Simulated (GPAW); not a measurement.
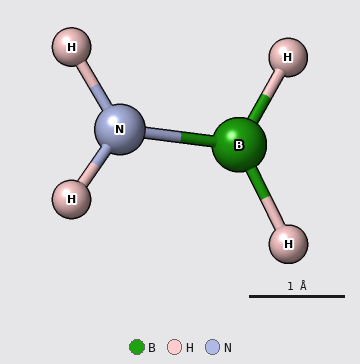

*The input geometry (ball-and-stick view, seen at a tilt).*

Bond lengths as drawn: B–H 1.17 Å, B–N 1.38 Å and H–N 1.01 Å.

Atomisation calculation of BNH$_{4}$

System: BNH$_{4}$ (BH2(NH2)), SMILES [H]B([H])N.
Method: vdW-DF-cx/real-space grid, scalar-relativistic datasets (GPAW 26.7.0).

The geometry comes from this level: GFN2-xTB.

### The input (molecule.py)
```python
import numpy as np
from ase import Atoms
from ase.units import Bohr
from gpaw import GPAW
from gpaw.utilities.adjust_cell import adjust_cell

# Atomic positions
positions_bohr = np.array(
              [[  0.646192,   1.124671,   0.006898],
               [  2.513544,   1.274242,   1.185690],
               [ -0.148532,   2.828580,  -1.160500],
               [ -0.652693,  -1.131417,  -0.007313],
               [ -2.266349,  -1.418391,  -0.973322],
               [ -0.092181,  -2.677666,   0.948567]])
system = Atoms('BHHNHH', positions=positions_bohr * Bohr)
adjust_cell(system, 2.5, h=0.25)

# Calculator
calculator = GPAW(mode='fd',
                  xc={'name': 'vdW-DF-cx', 'backend': 'libvdwxc'},
                  symmetry='off',
                  h=0.25,
                  maxiter=60,
                  txt='molecule.txt')
system.calc = calculator

e = system.get_potential_energy()
e_mol = {'vdW-DF-cx': e}

# Free atoms in the same box, Hund's rule
e_atom = {}
for symbol in sorted(set(system.symbols)):
    atom = Atoms(symbol, cell=system.cell, pbc=system.pbc)
    atom.center()
    atom.calc = GPAW(mode='fd',
                     h=0.25,
                     xc={'name': 'vdW-DF-cx', 'backend': 'libvdwxc'},
                     maxiter=150,
                     symmetry='off',
                     hund=True,
                     txt=f'{symbol}_atom.txt')
    e = atom.get_potential_energy()
    e_atom[symbol] = {'vdW-DF-cx': e}

atomisation = {xc: sum(e_atom[x][xc] for x in system.symbols) - e_mol[xc] for xc in e_mol}
for xc, de in atomisation.items():
    print(f'{xc:32} {de:9.3f} eV')
```

Hardware: 1 thread of Arm Neoverse V1, 112 GiB of memory available, shared host.

Launch command:
```bash
OMP_NUM_THREADS=1 python molecule.py
```

### The program's output
```
vdW-DF-cx                           22.196 eV
```

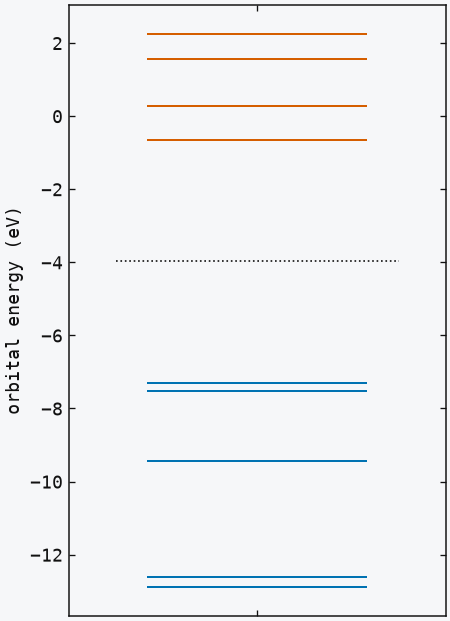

*Orbital energies near the frontier; the dotted line parts filled from empty levels, and levels within 0.02 eV of each other stand side by side.*

Highest filled −7.30 eV, lowest empty −0.65 eV, 6.65 eV apart.

### Summary

- outcome: converged
- energy relative to the program's reference atoms: −26.3247 eV
- atomisation energy: 22.196 eV
- HOMO: −7.30 eV
- LUMO: −0.65 eV
- dipole moment: 2.07 D
- wall time: 28 s
- peak memory: 0.33 GiB

### Remarks

Settings noted for this run: h set to 0.25 (from 0.16); vacuum set to 2.5 (from 3.0). On so coarse a grid the energy depends on the position of the molecule, which gives spurious forces.
